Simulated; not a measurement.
AlN$_{2}$H$_{6}$F$_{3}$: molecular dynamics (part 3 of 4)

The same run, continued: AlN$_{2}$H$_{6}$F$_{3}$; RKS revPBE-D4/def2-SVP. It belongs to a series of runs on one base structure; here: dynamics from the highest image of the converged band.

Geometry of the input (Å):
```
Al -0.1224  -1.6932  0.4715
N  -1.0523  -0.1227  -0.3638
F  -0.0912  -2.8036  -0.7993
F  -1.1113  -2.0319  1.7965
H  1.4881  0.9153  0.2998
F  1.3785  -0.9767  0.8472
H  -0.3805  0.6884  -0.3585
N  1.2839  1.8477  -0.0763
H  -1.8993  0.1482  0.1550
H  -1.3294  -0.3121  -1.3371
H  1.2080  1.9230  -1.0887
H  0.6277  2.4176  0.4538
```

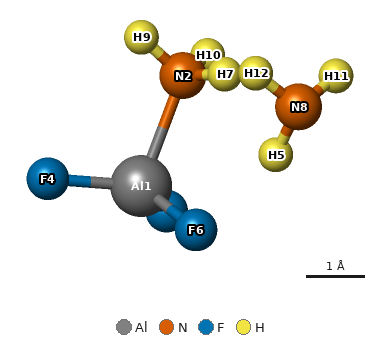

*The geometry at step 59 of the log (ball-and-stick view, seen at a tilt; atoms are numbered from 1 in the order of the input).*

Trajectory as extended XYZ, continued
```
12
Properties=species:S:1:pos:R:3:forces:R:3 step=5 time_fs=2.5 energy=-17817.27246 temperature=72.2
Al   -0.1223   -1.6958    0.4641   -0.1888   0.1415   0.5203
N    -1.0567   -0.1205   -0.3696    0.7480   0.1770  -0.9857
F    -0.0907   -2.8072   -0.7948    0.0018  -0.1367  -0.1678
F    -1.1155   -2.0358    1.8074    0.2496   0.1005  -0.3584
H     1.5083    0.9139    0.2963   -0.1037   0.4410  -0.2677
F     1.3817   -0.9786    0.8468   -0.0823  -0.0265  -0.0316
H    -0.3879    0.7123   -0.3574   -0.1323  -0.4599  -0.0689
N     1.2868    1.8589   -0.0747    0.2890  -0.6584  -0.2663
H    -1.8754    0.1709    0.1524   -0.6910   0.0557   0.2687
H    -1.3326   -0.2996   -1.3676    0.1306   0.1517   0.8206
H     1.2091    1.9512   -1.0947    0.0103  -0.0437   0.4105
H     0.6206    2.3891    0.4698   -0.2311   0.2578   0.1265
12
Properties=species:S:1:pos:R:3:forces:R:3 step=11 time_fs=5.5 energy=-17817.26670 temperature=67.4
Al   -0.1227   -1.6985    0.4569   -0.2873   0.2733   1.0402
N    -1.0585   -0.1167   -0.3806   -0.0551   0.4594   0.7114
F    -0.0902   -2.8120   -0.7901   -0.0076  -0.2563  -0.3249
F    -1.1194   -2.0399    1.8188    0.4671   0.1979  -0.7001
H     1.5262    0.9386    0.2745    0.0445  -0.2238  -0.0339
F     1.3851   -0.9809    0.8462   -0.2233  -0.0764  -0.0826
H    -0.4037    0.7092   -0.3612    0.1965  -0.1895  -0.0822
N     1.2915    1.8695   -0.0737   -0.2405   0.2706   0.4917
H    -1.8884    0.1978    0.1627    0.1659  -0.3522  -0.3242
H    -1.3299   -0.2753   -1.3532   -0.2141  -0.0639  -0.2519
H     1.2107    1.9823   -1.0775   -0.0598   0.0105  -0.1863
H     0.6000    2.3705    0.4940    0.2137  -0.0497  -0.2572
12
Properties=species:S:1:pos:R:3:forces:R:3 step=16 time_fs=8.0 energy=-17817.24544 temperature=51.2
Al   -0.1237   -1.7001    0.4533   -0.3238   0.3124   1.2653
N    -1.0599   -0.1116   -0.3874   -0.4157   0.0745   1.1299
F    -0.0898   -2.8169   -0.7872   -0.0155  -0.2936  -0.3766
F    -1.1212   -2.0427    1.8259    0.5710   0.2532  -0.8792
H     1.5428    0.9495    0.2523    0.0841  -0.4576   0.0827
F     1.3873   -0.9830    0.8454   -0.3132  -0.0999  -0.1192
H    -0.4054    0.6937   -0.3696    0.4831   0.2704  -0.0311
N     1.2946    1.8790   -0.0710   -0.2079   0.4548   0.4094
H    -1.8956    0.2007    0.1552    0.3373  -0.3472  -0.3354
H    -1.3390   -0.2578   -1.3497   -0.2837  -0.1734  -0.6735
H     1.2086    2.0084   -1.0702   -0.0692   0.0250  -0.2923
H     0.5924    2.3548    0.5012    0.1534  -0.0185  -0.1800
12
Properties=species:S:1:pos:R:3:forces:R:3 step=22 time_fs=11.0 energy=-17817.24491 temperature=50.7
Al   -0.1259   -1.7011    0.4527   -0.3579   0.2785   1.2215
N    -1.0632   -0.1053   -0.3908    0.4365  -0.3262  -0.8732
F    -0.0894   -2.8239   -0.7854   -0.0170  -0.2496  -0.3215
F    -1.1209   -2.0450    1.8308    0.6040   0.2810  -0.9464
H     1.5664    0.9364    0.2294   -0.1845   0.3553  -0.1054
F     1.3885   -0.9861    0.8439   -0.3489  -0.0893  -0.1434
H    -0.3750    0.6912   -0.3820    0.0037  -0.0158   0.0276
N     1.2976    1.8922   -0.0662    0.4199  -0.5360  -0.4449
H    -1.8875    0.1818    0.1273   -0.5101   0.1669   0.3918
H    -1.3665   -0.2480   -1.3822    0.2427  -0.0155   0.6201
H     1.2014    2.0407   -1.0771    0.0048  -0.0677   0.3342
H     0.5905    2.3373    0.4999   -0.2932   0.2185   0.2395
12
Properties=species:S:1:pos:R:3:forces:R:3 step=27 time_fs=13.5 energy=-17817.24730 temperature=52.4
Al   -0.1286   -1.7013    0.4551   -0.3120   0.1919   0.9862
N    -1.0645   -0.1013   -0.3964    0.4497  -0.0548  -0.5369
F    -0.0891   -2.8307   -0.7850   -0.0265  -0.1370  -0.1942
F    -1.1186   -2.0460    1.8316    0.5486   0.2745  -0.8835
H     1.5762    0.9416    0.2055   -0.1884   0.2848   0.0001
F     1.3884   -0.9889    0.8422   -0.3602  -0.0718  -0.1503
H    -0.3471    0.6901   -0.3906   -0.4564  -0.2775   0.0810
N     1.3016    1.9014   -0.0636    0.0304  -0.2392  -0.0783
H    -1.9044    0.1727    0.1227   -0.0657   0.1839   0.2461
H    -1.3776   -0.2425   -1.3803    0.2788  -0.0535   0.4251
H     1.1952    2.0640   -1.0671    0.0030  -0.0344   0.1231
H     0.5754    2.3337    0.5098    0.0987  -0.0668  -0.0184
12
Properties=species:S:1:pos:R:3:forces:R:3 step=32 time_fs=16.0 energy=-17817.23965 temperature=46.7
Al   -0.1320   -1.7011    0.4598   -0.1689   0.0564   0.6287
N    -1.0641   -0.0976   -0.4039   -0.1582  -0.0247   1.0648
F    -0.0889   -2.8378   -0.7851   -0.0495   0.0285  -0.0221
F    -1.1145   -2.0461    1.8297    0.4204   0.2473  -0.7270
H     1.5758    0.9604    0.1822    0.0078  -0.3876   0.2158
F     1.3871   -0.9919    0.8400   -0.3687  -0.0557  -0.1461
H    -0.3434    0.6752   -0.3946   -0.3185   0.0178   0.0904
N     1.3057    1.9097   -0.0613   -0.3587   0.5140   0.3401
H    -1.9234    0.1736    0.1313    0.7375  -0.0012  -0.2171
H    -1.3742   -0.2409   -1.3582   -0.0552  -0.2115  -0.7054
H     1.1888    2.0856   -1.0512   -0.0381   0.0403  -0.3390
H     0.5652    2.3268    0.5193    0.3499  -0.2235  -0.1830
12
Properties=species:S:1:pos:R:3:forces:R:3 step=38 time_fs=19.0 energy=-17817.26367 temperature=65.0
Al   -0.1365   -1.7007    0.4671    0.0553  -0.1161   0.0662
N    -1.0643   -0.0939   -0.4079   -0.1563  -0.8582   0.2107
F    -0.0889   -2.8463   -0.7854   -0.0791   0.2426   0.1972
F    -1.1080   -2.0452    1.8244    0.1926   0.1873  -0.4285
H     1.5744    0.9585    0.1689   -0.0601  -0.0707   0.0812
F     1.3840   -0.9958    0.8368   -0.3264  -0.0172  -0.1222
H    -0.3592    0.6628   -0.3930    0.2139   0.5235   0.0084
N     1.3092    1.9219   -0.0573    0.2796  -0.0306  -0.3521
H    -1.8981    0.1768    0.1292    0.0314   0.1545   0.0808
H    -1.3713   -0.2536   -1.3760    0.0916  -0.0663  -0.0614
H     1.1789    2.1132   -1.0524    0.0002  -0.0706   0.0632
H     0.5734    2.3053    0.5215   -0.2428   0.1217   0.2566
12
Properties=species:S:1:pos:R:3:forces:R:3 step=43 time_fs=21.5 energy=-17817.25352 temperature=57.4
Al   -0.1401   -1.7006    0.4735    0.2398  -0.1990  -0.4485
N    -1.0650   -0.0944   -0.4098    0.5970  -0.7814  -0.7318
F    -0.0892   -2.8525   -0.7850   -0.0979   0.3886   0.3487
F    -1.1018   -2.0438    1.8184   -0.0374   0.1127  -0.1070
H     1.5697    0.9505    0.1640   -0.1567   0.4132  -0.0910
F     1.3803   -0.9991    0.8337   -0.2448   0.0306  -0.0898
H    -0.3636    0.6809   -0.3909    0.0365   0.1199  -0.0978
N     1.3131    1.9323   -0.0551    0.2982  -0.4579  -0.2692
H    -1.8715    0.1887    0.1312   -0.6863   0.2502   0.3307
H    -1.3642   -0.2692   -1.3990    0.2191   0.1308   0.7351
H     1.1702    2.1324   -1.0524    0.0027  -0.1344   0.2739
H     0.5702    2.2922    0.5356   -0.1702   0.1267   0.1465
12
Properties=species:S:1:pos:R:3:forces:R:3 step=49 time_fs=24.5 energy=-17817.24636 temperature=51.7
Al   -0.1438   -1.7010    0.4797    0.4620  -0.2318  -0.9701
N    -1.0629   -0.0985   -0.4147    0.3829   0.3997   1.0266
F    -0.0899   -2.8583   -0.7830   -0.1200   0.4986   0.4548
F    -1.0946   -2.0416    1.8109   -0.3236   0.0126   0.2921
H     1.5541    0.9662    0.1524    0.0397  -0.1142  -0.0178
F     1.3748   -1.0030    0.8296   -0.1370   0.0863  -0.0501
H    -0.3684    0.7082   -0.3960   -0.2629  -0.4741  -0.1444
N     1.3188    1.9427   -0.0534   -0.3753   0.1634   0.6174
H    -1.8801    0.2172    0.1498    0.2173  -0.2438  -0.4610
H    -1.3430   -0.2798   -1.3812   -0.1940   0.0016  -0.2119
H     1.1590    2.1461   -1.0367   -0.0858  -0.0312  -0.1869
H     0.5589    2.2840    0.5591    0.3966  -0.0672  -0.3487
12
Properties=species:S:1:pos:R:3:forces:R:3 step=54 time_fs=27.0 energy=-17817.23825 temperature=45.5
Al   -0.1457   -1.7020    0.4826    0.6015  -0.2472  -1.2330
N    -1.0593   -0.1008   -0.4150    0.0374   0.3156   1.3567
F    -0.0909   -2.8614   -0.7798   -0.1360   0.5261   0.4664
F    -1.0897   -2.0397    1.8056   -0.5202  -0.0549   0.5543
H     1.5424    0.9755    0.1410    0.1404  -0.3915   0.0284
F     1.3698   -1.0059    0.8260   -0.0386   0.1319  -0.0249
H    -0.3860    0.7053   -0.4093    0.0727  -0.1978  -0.1013
N     1.3223    1.9518   -0.0497   -0.0774   0.2464   0.2232
H    -1.8810    0.2287    0.1418    0.3072  -0.3449  -0.5113
H    -1.3350   -0.2876   -1.3730   -0.3155  -0.0900  -0.5662
H     1.1449    2.1546   -1.0315   -0.0776  -0.0271  -0.1473
H     0.5693    2.2753    0.5611    0.0061   0.1333  -0.0449
12
Properties=species:S:1:pos:R:3:forces:R:3 step=59 time_fs=29.5 energy=-17817.23914 temperature=46.2
Al   -0.1463   -1.7035    0.4827    0.6198  -0.2411  -1.2965
N    -1.0554   -0.1021   -0.4103    0.0615  -0.7206  -0.4690
F    -0.0923   -2.8629   -0.7751   -0.1408   0.4799   0.4007
F    -1.0864   -2.0381    1.8020   -0.6314  -0.0954   0.6984
H     1.5378    0.9662    0.1306    0.0060   0.1726  -0.0371
F     1.3646   -1.0083    0.8223    0.0843   0.1842  -0.0061
H    -0.3986    0.6922   -0.4286    0.5045   0.3313  -0.0304
N     1.3256    1.9616   -0.0451    0.4177  -0.3918  -0.4227
H    -1.8689    0.2222    0.1073   -0.5653   0.0413   0.2029
H    -1.3431   -0.2994   -1.3909    0.0599   0.0554   0.4485
H     1.1265    2.1611   -1.0334   -0.0015  -0.0882   0.2104
H     0.5797    2.2743    0.5607   -0.4146   0.2723   0.3010
12
Properties=species:S:1:pos:R:3:forces:R:3 step=65 time_fs=32.5 energy=-17817.25441 temperature=57.8
Al   -0.1453   -1.7059    0.4792    0.4613  -0.1647  -1.0673
N    -1.0503   -0.1071   -0.4068    0.0122  -0.2346  -0.5762
F    -0.0946   -2.8628   -0.7679   -0.1310   0.3193   0.2154
F    -1.0850   -2.0364    1.8006   -0.6245  -0.1052   0.6892
H     1.5328    0.9673    0.1163   -0.0425   0.2866   0.0534
F     1.3588   -1.0105    0.8179    0.2437   0.2484   0.0121
H    -0.3806    0.6959   -0.4530    0.0164  -0.0656   0.1323
N     1.3312    1.9715   -0.0414   -0.1990  -0.2280   0.1451
H    -1.8922    0.2164    0.0790   -0.1677   0.0640   0.2216
H    -1.3487   -0.3104   -1.3824    0.1742  -0.0168   0.3370
H     1.1039    2.1628   -1.0224   -0.0024  -0.0128   0.0346
H     0.5688    2.2901    0.5769    0.2593  -0.0907  -0.1972
12
Properties=species:S:1:pos:R:3:forces:R:3 step=70 time_fs=35.0 energy=-17817.23639 temperature=44.2
Al   -0.1433   -1.7084    0.4736    0.2403  -0.0570  -0.6339
N    -1.0460   -0.1126   -0.4063   -0.3218   0.5979   0.6218
F    -0.0970   -2.8615   -0.7611   -0.1188   0.1167  -0.0156
F    -1.0861   -2.0354    1.8018   -0.5150  -0.0794   0.5373
H     1.5267    0.9844    0.1077    0.0777  -0.2530   0.2002
F     1.3548   -1.0115    0.8142    0.3548   0.2900   0.0228
H    -0.3617    0.6974   -0.4656   -0.4104  -0.4079   0.2402
N     1.3353    1.9787   -0.0379   -0.4233   0.3029   0.2347
H    -1.9236    0.2153    0.0697    0.7892  -0.1730  -0.1375
H    -1.3435   -0.3209   -1.3557   -0.0390  -0.2323  -0.6577
H     1.0851    2.1631   -1.0101   -0.0002   0.0611  -0.1967
H     0.5709    2.3002    0.5820    0.3666  -0.1661  -0.2157
12
Properties=species:S:1:pos:R:3:forces:R:3 step=76 time_fs=38.0 energy=-17817.25566 temperature=58.8
Al   -0.1402   -1.7116    0.4652   -0.0503   0.0870   0.0463
N    -1.0426   -0.1166   -0.4033   -0.3130  -0.3176  -0.3631
F    -0.1004   -2.8596   -0.7531   -0.1038  -0.1671  -0.3390
F    -1.0895   -2.0345    1.8054   -0.3087  -0.0164   0.2432
H     1.5248    0.9890    0.1121    0.0625  -0.0783   0.1526
F     1.3515   -1.0114    0.8099    0.4475   0.3196   0.0282
H    -0.3660    0.6732   -0.4628   -0.0199   0.1137   0.1657
N     1.3384    1.9886   -0.0332    0.2159  -0.1106  -0.5979
H    -1.9090    0.2037    0.0527    0.1429   0.0759   0.2435
H    -1.3372   -0.3491   -1.3648    0.1753  -0.0371  -0.0451
H     1.0635    2.1672   -1.0070    0.1083  -0.0104   0.0532
H     0.5943    2.3028    0.5777   -0.3567   0.1412   0.4123
12
Properties=species:S:1:pos:R:3:forces:R:3 step=81 time_fs=40.5 energy=-17817.24063 temperature=47.5
Al   -0.1377   -1.7140    0.4582   -0.2659   0.2240   0.6120
N    -1.0411   -0.1210   -0.4020   -0.0127  -1.1085  -1.2213
F    -0.1035   -2.8585   -0.7476   -0.0901  -0.3971  -0.5953
F    -1.0934   -2.0339    1.8093   -0.1217   0.0402  -0.0157
H     1.5272    0.9871    0.1259   -0.0187   0.3420   0.0240
F     1.3502   -1.0103    0.8064    0.4869   0.3239   0.0298
H    -0.3727    0.6576   -0.4494    0.3634   0.4927   0.0456
N     1.3415    1.9966   -0.0314    0.0423  -0.3951  -0.2646
H    -1.8849    0.1976    0.0525   -0.6566   0.2687   0.5369
H    -1.3222   -0.3759   -1.3795    0.2689   0.2190   0.5857
H     1.0517    2.1704   -1.0032    0.1026  -0.0545   0.1045
H     0.5981    2.3110    0.5946   -0.0985   0.0448   0.1583
12
Properties=species:S:1:pos:R:3:forces:R:3 step=86 time_fs=43.0 energy=-17817.25149 temperature=55.6
Al   -0.1358   -1.7159    0.4526   -0.4110   0.3508   1.0641
N    -1.0399   -0.1295   -0.4052   -0.0615  -0.0065   0.1210
F    -0.1070   -2.8587   -0.7439   -0.0760  -0.5717  -0.7814
F    -1.0977   -2.0331    1.8131    0.0411   0.0840  -0.2272
H     1.5294    1.0021    0.1416    0.0505   0.0866  -0.0085
F     1.3506   -1.0081    0.8030    0.4830   0.3065   0.0304
H    -0.3621    0.6663   -0.4328   -0.0367  -0.0645  -0.0023
N     1.3446    2.0031   -0.0305   -0.4912   0.0044   0.5025
H    -1.8909    0.2040    0.0791    0.1339  -0.1617  -0.1032
H    -1.2936   -0.3914   -1.3663   -0.0859   0.1406  -0.1202
H     1.0456    2.1707   -0.9945    0.0118  -0.0269  -0.1076
H     0.5974    2.3215    0.6195    0.4420  -0.1416  -0.3676
12
Properties=species:S:1:pos:R:3:forces:R:3 step=92 time_fs=46.0 energy=-17817.23027 temperature=39.4
Al   -0.1347   -1.7171    0.4489   -0.4500   0.3830   1.3324
N    -1.0386   -0.1395   -0.4080    0.1534   0.7347   0.9743
F    -0.1115   -2.8613   -0.7427   -0.0621  -0.6371  -0.8397
F    -1.1026   -2.0317    1.8168    0.1742   0.1220  -0.3922
H     1.5370    1.0236    0.1600    0.1666  -0.3012  -0.0185
F     1.3529   -1.0042    0.7990    0.4124   0.2577   0.0231
H    -0.3534    0.6701   -0.4134   -0.3153  -0.4681  -0.0605
N     1.3460    2.0110   -0.0272   -0.1371   0.1031   0.0625
H    -1.8878    0.1987    0.1020    0.4299  -0.3832  -0.4845
H    -1.2671   -0.3997   -1.3632   -0.3353   0.0863  -0.5651
H     1.0397    2.1688   -0.9911    0.0195  -0.0359  -0.0461
H     0.6243    2.3263    0.6264   -0.0563   0.1386   0.0141
12
Properties=species:S:1:pos:R:3:forces:R:3 step=97 time_fs=48.5 energy=-17817.24254 temperature=48.8
Al   -0.1349   -1.7173    0.4491   -0.3698   0.2639   1.2847
N    -1.0368   -0.1451   -0.4066    0.4556  -0.3677  -0.5866
F    -0.1154   -2.8656   -0.7447   -0.0534  -0.5479  -0.7281
F    -1.1062   -2.0302    1.8185    0.2239   0.1428  -0.4491
H     1.5528    1.0264    0.1738    0.0605   0.0696  -0.1020
F     1.3563   -1.0001    0.7958    0.3080   0.1985   0.0089
H    -0.3630    0.6475   -0.4009    0.1411   0.0787  -0.0826
N     1.3464    2.0178   -0.0240    0.3434  -0.4158  -0.3445
H    -1.8630    0.1722    0.0941   -0.5918   0.0107   0.0822
H    -1.2644   -0.3996   -1.3903   -0.0962   0.3211   0.4631
H     1.0360    2.1648   -0.9915    0.0400  -0.0568   0.1124
H     0.6460    2.3377    0.6308   -0.4612   0.3029   0.3417
12
Properties=species:S:1:pos:R:3:forces:R:3 step=103 time_fs=51.5 energy=-17817.26658 temperature=67.3
Al   -0.1362   -1.7167    0.4530   -0.1753   0.0165   0.9459
N    -1.0325   -0.1537   -0.4077   -0.0414  -0.5389  -0.4577
F    -0.1203   -2.8730   -0.7499   -0.0419  -0.3104  -0.4403
F    -1.1096   -2.0278    1.8187    0.2115   0.1437  -0.4065
H     1.5759    1.0352    0.1830   -0.0635   0.2125  -0.0570
F     1.3617   -0.9943    0.7920    0.1522   0.1148  -0.0081
H    -0.3628    0.6286   -0.3916    0.3280   0.4512  -0.0068
N     1.3483    2.0239   -0.0213   -0.1688  -0.1856   0.4275
H    -1.8745    0.1400    0.0891   -0.3654   0.0630   0.0802
H    -1.2694   -0.3765   -1.3923   -0.0337   0.1694   0.2962
H     1.0337    2.1562   -0.9853   -0.0402  -0.0045  -0.0284
H     0.6452    2.3699    0.6539    0.2387  -0.1316  -0.3450
12
Properties=species:S:1:pos:R:3:forces:R:3 step=108 time_fs=54.0 energy=-17817.26703 temperature=67.8
Al   -0.1377   -1.7162    0.4586    0.0354  -0.2015   0.5013
N    -1.0288   -0.1631   -0.4106   -0.3528   0.5936   0.9028
F    -0.1246   -2.8803   -0.7559   -0.0291  -0.0637  -0.1361
F    -1.1117   -2.0253    1.8175    0.1512   0.1237  -0.2895
H     1.5920    1.0540    0.1871   -0.0079  -0.1772   0.0961
F     1.3667   -0.9891    0.7888    0.0140   0.0428  -0.0164
H    -0.3448    0.6375   -0.3846   -0.2873  -0.1242   0.0675
N     1.3493    2.0281   -0.0176   -0.2946   0.2253   0.2783
H    -1.9074    0.1169    0.0897    0.6733  -0.1196  -0.3327
H    -1.2765   -0.3459   -1.3765   -0.1492  -0.1252  -0.6804
H     1.0299    2.1484   -0.9808   -0.0234   0.0346  -0.0589
H     0.6540    2.3915    0.6567    0.2702  -0.2086  -0.3319
12
Properties=species:S:1:pos:R:3:forces:R:3 step=114 time_fs=57.0 energy=-17817.26422 temperature=65.5
Al   -0.1393   -1.7161    0.4667    0.3298  -0.4452  -0.0964
N    -1.0261   -0.1714   -0.4102   -0.0533   0.5208  -0.2884
F    -0.1298   -2.8893   -0.7636   -0.0145   0.2288   0.2248
F    -1.1136   -2.0218    1.8149    0.0408   0.0908  -0.1014
H     1.6103    1.0649    0.1991   -0.0573  -0.1098   0.1102
F     1.3727   -0.9826    0.7849   -0.1495  -0.0439  -0.0208
H    -0.3445    0.6396   -0.3711   -0.4374  -0.2675   0.0873
N     1.3495    2.0340   -0.0123    0.3689  -0.2015  -0.6449
H    -1.9032    0.0831    0.0700    0.1550   0.1449   0.1164
H    -1.2929   -0.3170   -1.3985    0.2074  -0.0934   0.1041
H     1.0245    2.1415   -0.9783    0.0660   0.0195   0.0656
H     0.6781    2.4055    0.6421   -0.4558   0.1567   0.4436
```

The revPBE-D4/def2-SVP dynamics run behind this (12 atoms in its input) needed 6.7 min (wall time) on 2 threads of Arm Neoverse V2, with a peak memory of 0.14 GiB. The command was `dft run input.yaml --threads 2 --pin off --max-ram 3072MiB --backend cpu --events-out ev --progress --plain --runs-dir out`. The host was shared, and the program was a development build.
